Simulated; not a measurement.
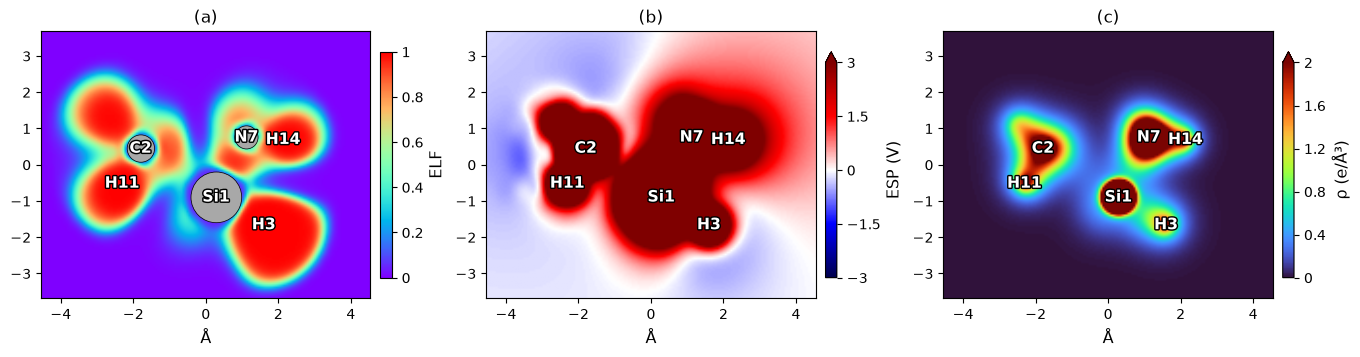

The picture shows: H6NSi···CH3···H2O. (a) electron localisation function; (b) electrostatic potential; (c) total electron density on the plane of atoms Si1, N7 and H14. Grey discs cover the atomic cores in the ELF map.

A transition-state structure; geometry: PBE0-D4/def2-TZVP.

The calculation used RKS PBE0-D4/def2-TZVPP.

```tsv
atom	x (Å)	y (Å)	z (Å)
Si	-0.7565	0.4033	-1.0516
C	0.6129	-1.4563	-0.1460
H	-1.4734	1.5936	-1.6565
H	-1.8710	-0.2653	-0.3459
H	-0.1272	-0.1931	-2.2494
H	0.1217	1.0025	1.0723
N	0.3142	1.4533	0.0331
H	0.1484	-0.6808	1.0335
O	0.0053	-0.0147	1.9846
H	0.9883	-2.1099	0.6567
H	-0.0126	-2.0995	-0.7713
H	1.5018	-1.1908	-0.7308
H	1.3008	1.2985	-0.1486
H	0.1072	2.4432	-0.0453
H	-0.8598	-0.1840	2.3651
```

### Describe what can be read from this map.

The section cuts through Si, C, H and N sites. Si–N (1.85 Å): ρ is about 0.89 e/Å³ halfway; the ELF peaks at about 0.95 between the atoms, as expected for a shared but strongly polarised pair. N–H (1.01 Å): the density is about 3 e/Å³ at the midpoint; the ELF climbs to about 1 towards the hydrogen, as it does in any bond to H; a covalent bond by its length. C–H (1.09 Å): ρ at the midpoint is about 1.9 e/Å³; the ELF climbs to about 1 towards the hydrogen; a covalent bond by its length. Outside the dense part of the complex the potential is most negative (−0.9 V) near H10, which lies off the plane.

The PBE0-D4/def2-TZVPP run behind this (15 atoms in its input) took 1.5 s of wall time on 8 threads of Arm Neoverse V2. The command was `dft run in.yaml --threads 8 --pin off --events-out ev --progress --plain --max-ram 19148MiB`. The host was shared, so the time is rough. The program was a development build.
